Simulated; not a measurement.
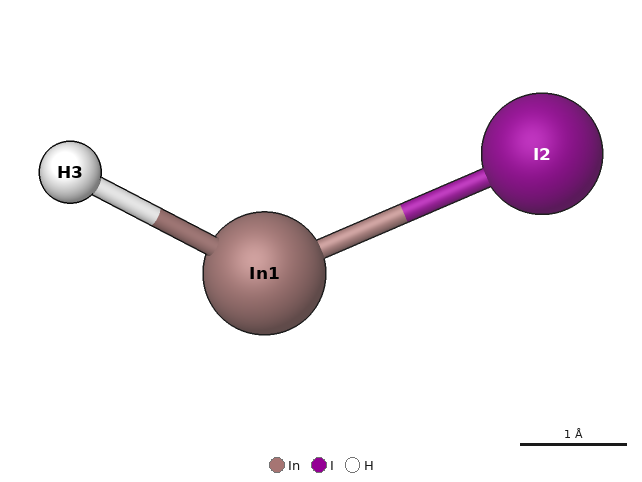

Figure made from data computed with an electronic-structure code.

Charge 0, doublet. Geometry: atoms displaced at random (about 0.03 Å) from a stationary point of GFN2-xTB.

List the bonds and their lengths.

```csv
bond,length (Å)
In1–I2,2.866
In1–H3,2.199
```

The CCSD(T)/def2-TZVPP run behind this (3 atoms in its input) took 4.2 min on 4 threads (processor not recorded). The program was a development build.
